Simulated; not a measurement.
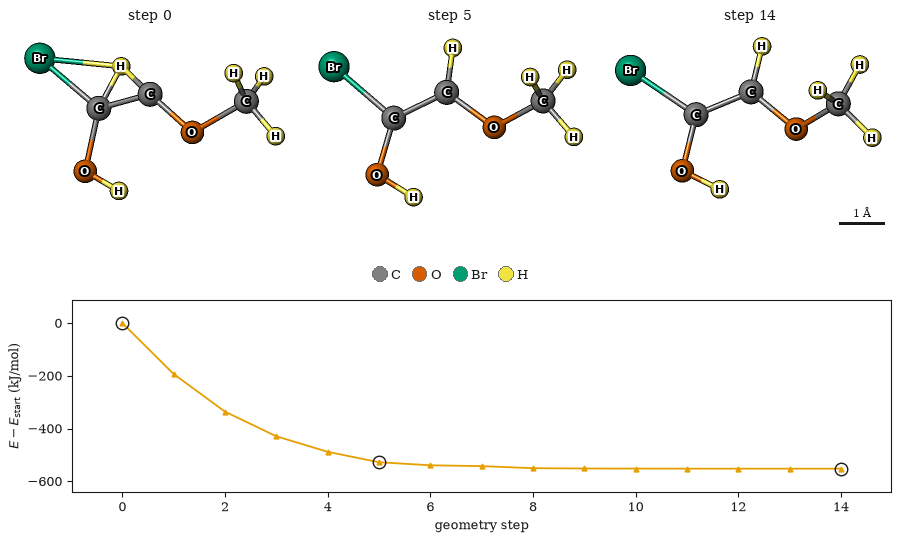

Frames of a relaxation of C3H5BrO2, marked on the history of the run. Style: ball-and-stick. Shown at a tilt.

The run was meant to prepare an end point of a later path (hydrogen shift) calculation, from a guessed geometry; whether the relaxed structure still is that end point isn't judged here.

Theory: RKS B3LYP/def2-SVP. Settings: no spin polarisation; force threshold 0.02 eV/Å; at most 50 steps.

Q: Describe the path.

A: After 14 geometry steps the energy has fallen by 552.3 kJ/mol. Largest force component: 12 eV/Å at the start, 0.011 eV/Å at the end. The largest move after the best rigid fit is that of an H atom, 1.02 Å. Largest moves by element: H 1.02 Å, O 0.47 Å, C 0.40 Å, Br 0.34 Å. Some distances before and after: Br–H 1.887 → 3.034 Å, C–H 1.090 → 2.152 Å, C–O 1.450 → 1.346 Å, C–O 1.492 → 1.415 Å. Bonds break: C–H (1.09 → 2.15 Å). Among the angles between lasting bonds that change: C–C–H 52.7° → 123.8°, O–C–H 161.9° → 118.8°, O–C–C 126.7° → 117.3°. From step 0 to 5: an H atom moves most (0.83 Å), energy −527.9 kJ/mol. From step 5 to 14: an H atom moves most (0.42 Å), energy −24.4 kJ/mol.

| step | E − E(0), kJ/mol | largest force component, eV/Å |
| --- | --- | --- |
| 0 | 0.00 | 11.7309 |
| 1 | -193.36 | 7.3618 |
| 2 | -336.06 | 3.9634 |
| 3 | -429.46 | 2.4795 |
| 4 | -488.27 | 1.7177 |
| 5 | -527.89 | 1.1305 |
| 6 | -539.44 | 1.2423 |
| 7 | -542.58 | 0.9294 |
| 8 | -550.46 | 0.3427 |
| 9 | -551.59 | 0.1467 |
| 10 | -552.00 | 0.0906 |
| 11 | -552.17 | 0.0717 |
| 12 | -552.24 | 0.0433 |
| 13 | -552.26 | 0.0213 |
| 14 | -552.27 | 0.0114 |

The B3LYP/def2-SVP relaxation behind this (11 atoms in its input) took 36 s on 2 threads of Intel Xeon 6975P-C (Granite Rapids), with a peak memory of 0.35 GiB. The command was `dft run input.yaml --threads 2 --pin off --max-ram 3072MiB --backend cpu --events-out ev --progress --plain --runs-dir out`. The host was shared with other jobs. The program was a development build.
